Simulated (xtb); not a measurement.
# CuAsNH5 (Cu(AsH3)(NH2)) at GFN1-xTB

What is the vertical ionisation energy of CuAsNH5 (Cu(AsH3)(NH2)) at GFN1-xTB? 

The calculation is run with xtb 6.7.1.

14 further runs of the same task are left out: 14 set aside as unsound or not needed.

### Step 1. Starting point

CuAsNH5: 8 atoms, total charge 0, spin state singlet. SMILES: `[NH2][Cu]<-[AsH3]`. Geometry: a GFN2-xTB relaxation, a rough one for these elements and not checked as a minimum. This is one conformer, not always the lowest.

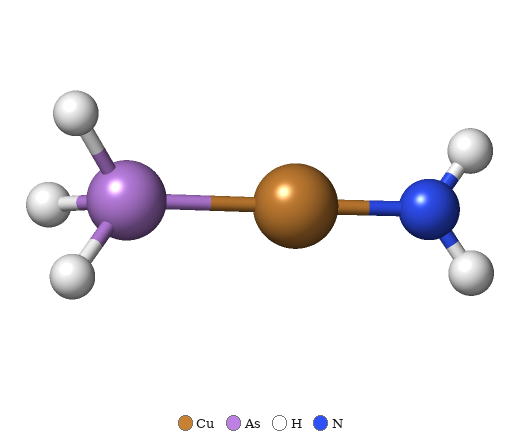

The structure, seen from a chosen angle (copper orange, arsenic purple, hydrogen white, nitrogen blue).

### Step 2. Energy and forces at GFN1-xTB

.CHRG

```
0
```

.UHF

```
0
```

start.xyz

```xyz
8

Cu    -0.006480    -0.020740    -0.623390
As    -0.008170    -0.039890     1.644030
H     -1.145890    -0.530520     2.458570
H      0.129360     1.197760     2.458400
H      0.999740    -0.764100     2.456100
N      0.005360    -0.029960    -2.411340
H      0.828830     0.082330    -2.983000
H     -0.802740     0.105110    -2.999360
```

The run is started by

```bash
$ xtb start.xyz --gfn1 --grad -P 1 | tee run.log
```

Log:

```text
* xtb version 6.7.1
[...]
[WARNING] Please study the warnings concerning your input carefully
-1- prog_main_parseArguments: The use of '--gfn1' is discouraged, please use '--gfn 1' next time
########################################################################
[...]
          :  # basis functions                  34          :
[...]
          :  # electrons                        26          :
[...]
          :  Hamiltonian                  GFN1-xTB          :
[...]
          :  net charge                          0          :
          :  unpaired electrons                  0          :
[...]
   *** convergence criteria satisfied after 14 iterations ***
[...]
         ::                     SUMMARY                     ::
         :::::::::::::::::::::::::::::::::::::::::::::::::::::
         :: total energy             -12.745548078275 Eh    ::
         :: gradient norm              0.028319101692 Eh/a0 ::
         :: HOMO-LUMO gap              2.471085610199 eV    ::
         ::.................................................::
         :: SCC energy               -12.810735421360 Eh    ::
         :: -> electrostatic           0.039779467602 Eh    ::
         :: repulsion energy           0.067322953098 Eh    ::
         :: dispersion energy         -0.002135610013 Eh    ::
         :: halogen bond corr.         0.000000000000 Eh    ::
         :: add. restraining           0.000000000000 Eh    ::
         :: total charge               0.000000000000 e     ::
         :::::::::::::::::::::::::::::::::::::::::::::::::::::
[...]
        13        2.0000           -0.3424137              -9.3176 (HOMO)
        14                         -0.2516030              -6.8465 (LUMO)
[...]
     #   Z sym  total        # sym  WBO       # sym  WBO       # sym  WBO
 ---------------------------------------------------------------------------
     1  29 Cu   1.860 --     6 N    1.092     2 As   0.590
     2  33 As   3.485 --     3 H    0.938     5 H    0.937     4 H    0.934
                             1 Cu   0.590
     3   1 H    0.997 --     2 As   0.938
     4   1 H    0.998 --     2 As   0.934
     5   1 H    0.998 --     2 As   0.937
     6   7 N    3.065 --     1 Cu   1.092     8 H    0.935     7 H    0.934
     7   1 H    0.970 --     6 N    0.934
     8   1 H    0.970 --     6 N    0.935
 ---------------------------------------------------------------------------
[...]
          | TOTAL ENERGY              -12.745548078275 Eh   |
          | GRADIENT NORM               0.028319101692 Eh/α |
          | HOMO-LUMO GAP               2.471085610199 eV   |
           -------------------------------------------------
[...]
```

Standard error:

```text
normal termination of xtb
```

Wall time 0.026 s (1 thread of Intel Xeon 6975P-C (Granite Rapids), shared host).

### Step 3. The doublet cation, same level

struc.xyz

```xyz
8

Cu    -0.00648000    -0.02074000    -0.62339000
As    -0.00817000    -0.03989000     1.64403000
H     -1.14589000    -0.53052000     2.45857000
H      0.12936000     1.19776000     2.45840000
H      0.99974000    -0.76410000     2.45610000
N      0.00536000    -0.02996000    -2.41134000
H      0.82883000     0.08233000    -2.98300000
H     -0.80274000     0.10511000    -2.99936000
```

The run is started by

```bash
$ xtb struc.xyz -c 1 -u 1 --gfn 1 --grad > struc.out 2> xtb.err
```

Log:

```text
* xtb version 6.7.1
[...]
          :  # basis functions                  34          :
[...]
          :  # electrons                        25          :
[...]
          :  Hamiltonian                  GFN1-xTB          :
[...]
          :  net charge                          1          :
          :  unpaired electrons                  1          :
[...]
   *** convergence criteria satisfied after 13 iterations ***
[...]
         ::                     SUMMARY                     ::
         :::::::::::::::::::::::::::::::::::::::::::::::::::::
         :: total energy             -12.279119091853 Eh    ::
         :: gradient norm              0.035676100346 Eh/a0 ::
         :: HOMO-LUMO gap              3.864658595494 eV    ::
         ::.................................................::
         :: SCC energy               -12.344306434938 Eh    ::
         :: -> electrostatic           0.116309504070 Eh    ::
         :: repulsion energy           0.067322953098 Eh    ::
         :: dispersion energy         -0.002135610013 Eh    ::
         :: halogen bond corr.         0.000000000000 Eh    ::
         :: add. restraining           0.000000000000 Eh    ::
         :: total charge               1.000000000000 e     ::
         :::::::::::::::::::::::::::::::::::::::::::::::::::::
[...]
        13        1.0143           -0.5834352             -15.8761 (HOMO)
        14                         -0.4414116             -12.0114 (LUMO)
[...]
     #   Z sym  total        # sym  WBO       # sym  WBO       # sym  WBO
 ---------------------------------------------------------------------------
     1  29 Cu   2.083 --     6 N    1.256     2 As   0.636
     2  33 As   3.417 --     4 H    0.922     3 H    0.922     5 H    0.922
                             1 Cu   0.636
     3   1 H    0.986 --     2 As   0.922
     4   1 H    0.986 --     2 As   0.922
     5   1 H    0.986 --     2 As   0.922
     6   7 N    3.098 --     1 Cu   1.256     8 H    0.909     7 H    0.909
     7   1 H    0.938 --     6 N    0.909
     8   1 H    0.938 --     6 N    0.909
 ---------------------------------------------------------------------------
[...]
          | TOTAL ENERGY              -12.279119091853 Eh   |
          | GRADIENT NORM               0.035676100346 Eh/α |
          | HOMO-LUMO GAP               3.864658595494 eV   |
           -------------------------------------------------
[...]
```

Standard error:

```text
normal termination of xtb
```

Run time: 0.026 s. Hardware: 1 thread of Intel Xeon 6975P-C (Granite Rapids), shared host.

### Step 4. Results

Level: GFN1-xTB.

| quantity | value |
| --- | --- |
| singlet CuAsNH5: total energy | -12.74555 Eh |
| singlet CuAsNH5: dipole moment | 3.88 D |
| singlet CuAsNH5: HOMO energy | -9.32 eV |
| singlet CuAsNH5: LUMO energy | -6.85 eV |
| singlet CuAsNH5: HOMO–LUMO gap | 2.47 eV |
| singlet CuAsNH5: dispersion energy | -5.61 kJ/mol |
| singlet CuAsNH5: largest force on an atom | 0.941 eV/Å |
| doublet cation: total energy | -12.27912 Eh |
| doublet cation: HOMO energy (partly filled) | -15.88 eV |
| doublet cation: LUMO energy | -12.01 eV |
| doublet cation: dispersion energy | -5.61 kJ/mol |
| doublet cation: largest force on an atom | 1.482 eV/Å |
| vertical ionisation energy (to the doublet cation) | 12.692 eV |

Removing an electron at fixed nuclei costs 12.69 eV (293 kcal/mol). The largest force (singlet CuAsNH5) is 0.94 eV/Å: the shape isn't a stationary point for this species at this level. No empirical shift is applied, and without it xTB methods put this difference several eV too high. Mulliken charges (singlet CuAsNH5) run from -0.62 on N6 to +0.19 on H8.
